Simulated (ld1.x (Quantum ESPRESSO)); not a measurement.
**Run report: Sm, pseudopotential generation**

- system: samarium (Sm, Z = 62), core [Kr] 4d10, reference valence 4f5.5 5s2 5p6 5d0.5 6s2 6p0, valence charge 16.
- method: PAW potential, LDA (PZ), fully relativistic, made with ld1.x (Quantum ESPRESSO) 7.5

### Outcome

```tsv
quantity	value
outcome	ended with an error
hardware	1 CPU thread, shared host
wall time	0.86 s
```

### What went wrong

The generator stopped with the message “new_paw_hamiltonian: negative rho”. In words: the spherical valence density built from the smooth waves and the augmentation charge turned negative at some radius.

### The input
```
 &input
   title='Sm', zed=62., rel=2, dft='PZ', iswitch=3,
   config='[Xe] 4f5.5 5d0.5 6s2 6p0', rel_dist='average',
   nld=7, rlderiv=3.40, eminld=-5.0, emaxld=5.0, deld=0.02
 /
 &inputp
   pseudotype=3, lpaw=.true., tm=.true., lloc=-1, rcloc=2.75,
   nlcc=.true., rcore=0.70,
   which_augfun='PSQ', rmatch_augfun_nc=.true.,
   file_pseudopw='Sm.UPF', file_wfcaegen='ae.wfc', file_wfcncgen='nc.wfc', file_beta='beta', file_chi='chi', file_wfcusgen='us.wfc'
 /
8
5S  1  0   2.00   0.00  2.15  2.30  0.0
6S  2  0   2.00   0.00  2.15  2.30  0.0
5P  2  1   6.00   0.00  2.15  2.45  0.0
6P  3  1   0.00   0.00  2.15  2.45  0.0
5D  3  2   0.50   0.00  2.75  3.15  0.0
5D  3  2   0.00   3.35  2.75  3.15  0.0
4F  4  3   5.50   0.00  0.85  1.05  0.0
4F  4  3   0.00   0.35  0.85  1.05  0.0
 &test
   configts(1)='4f5.5 5s2 5p6 5d0.5 6s2 6p0'
 /
```

Command:
```bash
ld1.x < Sm.in > Sm.out
```

### Log
```
     Program LD1 v.7.5
     --------------------------- All-electron run ----------------------------

     Sm
     dirac relativistic calculation

     atomic number is 62.00
     dft =PZ   lsd =0 sic =0 latt =0  beta=0.20 tr2=1.0E-14
     Exchange-correlation= PZ
                           (   1   1   0   0   0   0   0)
     mesh =1259 r(mesh) =  99.27220 a.u. xmin = -7.00 dx = 0.01250
     1 Ry =  13.60569312 eV, c = 137.03599908

     n l j   nl                  e(Ry)          e(Ha)          e(eV)
     Spin orbit split results
     1 0 0.5 1S 1( 2.00)     -3424.4195     -1712.2097    -46591.6006
     2 0 0.5 2S 1( 2.00)      -559.5961      -279.7981     -7613.6929
     2 1 0.5 2P 1( 2.00)      -530.6206      -265.3103     -7219.4610
     2 1 1.5 2P 1( 4.00)      -486.3658      -243.1829     -6617.3445
     3 0 0.5 3S 1( 2.00)      -122.7752       -61.3876     -1670.4416
     3 1 0.5 3P 1( 2.00)      -110.2838       -55.1419     -1500.4879
     3 1 1.5 3P 1( 4.00)      -101.3278       -50.6639     -1378.6354
     4 0 0.5 4S 1( 2.00)       -24.5541       -12.2771      -334.0762
     4 1 0.5 4P 1( 2.00)       -19.7649        -9.8825      -268.9158
     4 1 1.5 4P 1( 4.00)       -17.7826        -8.8913      -241.9449
     3 2 1.5 3D 1( 4.00)       -79.5913       -39.7957     -1082.8951
     3 2 2.5 3D 1( 6.00)       -77.6444       -38.8222     -1056.4065
     5 0 0.5 5S 1( 2.00)        -3.3095        -1.6547       -45.0276
     5 1 0.5 5P 1( 2.00)        -2.0058        -1.0029       -27.2904
     5 1 1.5 5P 1( 4.00)        -1.7343        -0.8671       -23.5962
     4 2 1.5 4D 1( 4.00)        -9.8867        -4.9434      -134.5158
     4 2 2.5 4D 1( 6.00)        -9.5319        -4.7660      -129.6885
     4 3 2.5 4F 1( 2.36)        -0.4109        -0.2055        -5.5910
     4 3 3.5 4F 1( 3.14)        -0.3690        -0.1845        -5.0210
     5 2 1.5 5D 1( 0.20)        -0.1836        -0.0918        -2.4981
     5 2 2.5 5D 1( 0.30)        -0.1677        -0.0839        -2.2820
     6 0 0.5 6S 1( 2.00)        -0.2907        -0.1453        -3.9548
     6 1 0.5 6P 1( 0.00)        -0.1102        -0.0551        -1.4987
     6 1 1.5 6P 1( 0.00)        -0.0941        -0.0470        -1.2798
     Averaged results
     1 0     1S 1( 2.00)     -3424.4195     -1712.2097    -46591.6006
     2 0     2S 1( 2.00)      -559.5961      -279.7981     -7613.6929
     2 1     2P 1( 6.00)      -501.1174      -250.5587     -6818.0500
     3 0     3S 1( 2.00)      -122.7752       -61.3876     -1670.4416
     3 1     3P 1( 6.00)      -104.3132       -52.1566     -1419.2529
     4 0     4S 1( 2.00)       -24.5541       -12.2771      -334.0762
     4 1     4P 1( 6.00)       -18.4434        -9.2217      -250.9352
     3 2     3D 1(10.00)       -78.4232       -39.2116     -1067.0020
     5 0     5S 1( 2.00)        -3.3095        -1.6547       -45.0276
     5 1     5P 1( 6.00)        -1.8248        -0.9124       -24.8276
     4 2     4D 1(10.00)        -9.6738        -4.8369      -131.6194
     4 3     4F 1( 5.50)        -0.3870        -0.1935        -5.2653
     5 2     5D 1( 0.50)        -0.1741        -0.0870        -2.3684
     6 0     6S 1( 2.00)        -0.2907        -0.1453        -3.9548
     6 1     6P 1( 0.00)        -0.0994        -0.0497        -1.3528

     final scf error:  5.7E-15 reached in  34 iterations

     Etot =  -20854.495927 Ry,  -10427.247963 Ha, -283739.871812 eV

     Ekin =   22609.762575 Ry,   11304.881288 Ha,  307621.491180 eV
     Encl =  -51103.316673 Ry,  -25551.658337 Ha, -695296.044224 eV
     Eh   =    8096.882688 Ry,    4048.441344 Ha,  110163.701106 eV
     Exc  =    -457.824516 Ry,    -228.912258 Ha,   -6229.019874 eV

     normalization and overlap integrals

     s(1S/1S) =  1.000000  <r> =   0.0228  <r2> =    0.0007  r(max) =   0.0146
     s(2S/2S) =  1.000000  <r> =   0.0966  <r2> =    0.0111  r(max) =   0.0819
     s(2P/2P) =  1.000000  <r> =   0.0808  <r2> =    0.0081  r(max) =   0.0630
     s(2P/2P) =  1.000000  <r> =   0.0874  <r2> =    0.0093  r(max) =   0.0679
     s(3S/3S) =  1.000000  <r> =   0.2549  <r2> =    0.0743  r(max) =   0.2341
     s(3P/3P) =  1.000000  <r> =   0.2444  <r2> =    0.0695  r(max) =   0.2199
     s(3P/3P) =  1.000000  <r> =   0.2572  <r2> =    0.0767  r(max) =   0.2341
     s(4S/4S) =  1.000000  <r> =   0.5791  <r2> =    0.3788  r(max) =   0.5408
     s(4P/4P) =  1.000000  <r> =   0.5929  <r2> =    0.4003  r(max) =   0.5476
     s(4P/4P) =  1.000000  <r> =   0.6220  <r2> =    0.4404  r(max) =   0.5686
     s(3D/3D) =  1.000000  <r> =   0.2287  <r2> =    0.0616  r(max) =   0.1869
     s(3D/3D) =  1.000000  <r> =   0.2327  <r2> =    0.0637  r(max) =   0.1893
     s(5S/5S) =  1.000000  <r> =   1.3985  <r2> =    2.2024  r(max) =   1.2497
     s(5P/5P) =  1.000000  <r> =   1.5763  <r2> =    2.8261  r(max) =   1.3639
     s(5P/5P) =  1.000000  <r> =   1.6731  <r2> =    3.1873  r(max) =   1.4519
     s(4D/4D) =  1.000000  <r> =   0.6637  <r2> =    0.5115  r(max) =   0.5830
     s(4D/4D) =  1.000000  <r> =   0.6741  <r2> =    0.5275  r(max) =   0.5903
     s(4F/4F) =  1.000000  <r> =   0.9562  <r2> =    1.2349  r(max) =   0.6052
     s(4F/4F) =  1.000000  <r> =   0.9720  <r2> =    1.2837  r(max) =   0.6129
     s(5D/5D) =  1.000000  <r> =   2.9788  <r2> =   10.9710  r(max) =   2.0862
     s(5D/5D) =  1.000000  <r> =   3.0822  <r2> =   11.7714  r(max) =   2.1391
     s(6S/6S) =  1.000000  <r> =   4.1516  <r2> =   19.5805  r(max) =   3.5267
     s(6P/6P) =  1.000000  <r> =   5.5365  <r2> =   35.2132  r(max) =   4.5853
     s(6P/6P) =  1.000000  <r> =   5.8782  <r2> =   39.6815  r(max) =   4.8811

     ------------------------ End of All-electron run ------------------------

     --------------------- Generating PAW atomic setup --------------------

      Generating local potential from pseudized AE potential:
      Matching radius rcloc =   2.7500

      Local pseudo, rcloc= 2.781 Estimated cut-off energy=     3.19 Ry

      Computing core charge for nlcc:

       r > 0.70 : true rho core
       r < 0.70 : rho core = a sin(br)/r    a=  66.43  b=   3.52

      Integrated core pseudo-charge :  20.18

     Fully relativistic calculation: |psi|^2

     Wfc 5S LC norm =  0.99975228 SC norm =  0.00024771 missing  0.00000001
     Speed at rcutus      0.472 a.u.,  v/c =  0.003441,  (v/c)^2 = -0.00001184

     Wfc 6S LC norm =  0.99997236 SC norm =  0.00002602 missing  0.00000162
     Speed at rcutus      0.393 a.u.,  v/c =  0.002868,  (v/c)^2 =  0.00000823

     Wfc 5P LC norm =  0.99980491 SC norm =  0.00019506 missing  0.00000003
     Speed at rcutus      0.310 a.u.,  v/c =  0.002261,  (v/c)^2 = -0.00000511

     Wfc 5P LC norm =  0.99982591 SC norm =  0.00017397 missing  0.00000012
     Speed at rcutus      0.252 a.u.,  v/c =  0.001840,  (v/c)^2 = -0.00000338

     Wfc 6P LC norm =  0.99998520 SC norm =  0.00001450 missing  0.00000030
     Speed at rcutus      0.209 a.u.,  v/c =  0.001525,  (v/c)^2 =  0.00000233

     Wfc 6P LC norm =  0.99998679 SC norm =  0.00001106 missing  0.00000215
     Speed at rcutus      0.149 a.u.,  v/c =  0.001084,  (v/c)^2 =  0.00000118

     Wfc 5D LC norm =  0.99994164 SC norm =  0.00005833 missing  0.00000003
     Speed at rcutus      0.395 a.u.,  v/c =  0.002884,  (v/c)^2 =  0.00000832

     Wfc 5D LC norm =  0.99994541 SC norm =  0.00005183 missing  0.00000276
     Speed at rcutus      0.403 a.u.,  v/c =  0.002940,  (v/c)^2 =  0.00000865

     Wfc 4F LC norm =  0.99954402 SC norm =  0.00045598 missing  0.00000000
     Speed at rcutus      2.582 a.u.,  v/c =  0.018845,  (v/c)^2 =  0.00035513

     Wfc 4F LC norm =  0.99955304 SC norm =  0.00044687 missing  0.00000009
     Speed at rcutus      2.593 a.u.,  v/c =  0.018925,  (v/c)^2 =  0.00035814
      Wfc-us  5S rcutus= 2.277  Estimated cut-off energy=    10.68 Ry
      Wfc-us  6S rcutus= 2.277  Estimated cut-off energy=    21.54 Ry
      Wfc-us  5P rcutus= 2.454  Estimated cut-off energy=    14.15 Ry
      Wfc-us  5P rcutus= 2.454  Estimated cut-off energy=    13.98 Ry
      Wfc-us  6P rcutus= 2.454  Estimated cut-off energy=    26.05 Ry
      Wfc-us  6P rcutus= 2.454  Estimated cut-off energy=    25.17 Ry
      Wfc-us  5D rcutus= 3.151  Estimated cut-off energy=    11.54 Ry
      Wfc-us  5D rcutus= 3.151  Estimated cut-off energy=    11.51 Ry
      Wfc-us  5D rcutus= 3.151  Estimated cut-off energy=    12.84 Ry
      Wfc-us  5D rcutus= 3.151  Estimated cut-off energy=    12.72 Ry
      Wfc-us  4F rcutus= 1.049  Estimated cut-off energy=   142.25 Ry
      Wfc-us  4F rcutus= 1.049  Estimated cut-off energy=   142.16 Ry
      Wfc-us  4F rcutus= 1.049  Estimated cut-off energy=   146.51 Ry
      Wfc-us  4F rcutus= 1.049  Estimated cut-off energy=   146.06 Ry

     Required augmentation: PSQ   radius:    3.150000

     Q pseudized with Bessel functions
     Expected ecutrho=     804.6730 due to l1=  2   l2=  3

 %%%%%%%%%%%%%%%%%%%%%%%%%%%%%%%%%%%%%%%%%%%%%%%%%%%%%%%%%%%%%%%%%%%%%%%%%%%%%%
     Error in routine new_paw_hamiltonian (1):
     negative rho
 %%%%%%%%%%%%%%%%%%%%%%%%%%%%%%%%%%%%%%%%%%%%%%%%%%%%%%%%%%%%%%%%%%%%%%%%%%%%%%

     stopping ...
```

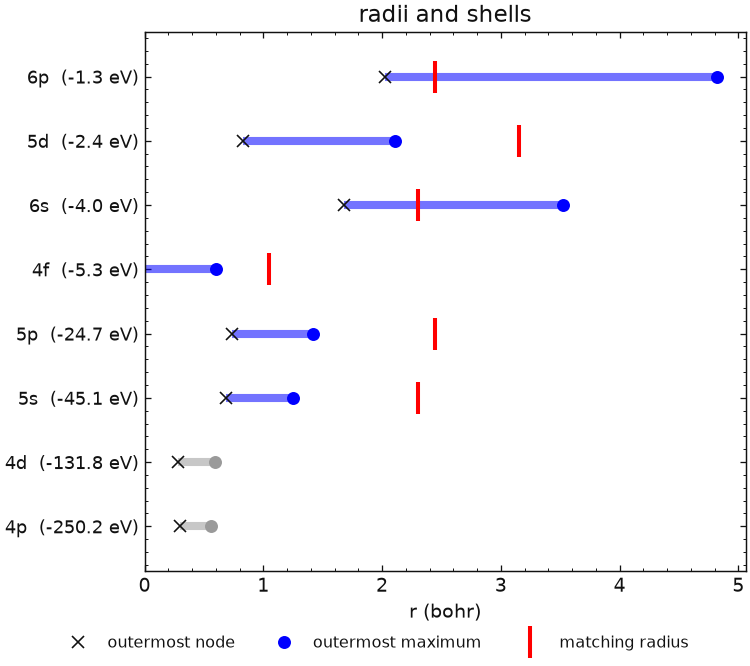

Outer shells of the all-electron reference atom: each bar runs from the outermost node (or the nucleus) to the outermost maximum of u(r); the tick is the radius chosen for the pseudo-wave. Shells without a tick have no pseudo-wave of their own. Levels, nodes and maxima are from ld1.x, scalar-relativistic.

- Radii against the shells: 5s: 2.30 bohr, outside the maximum; 5p: 2.45 bohr, outside the maximum; 4f: 1.05 bohr, outside the maximum; 6s: 2.30 bohr, between node and maximum; 5d: 3.15 bohr, outside the maximum; 6p: 2.45 bohr, between node and maximum.
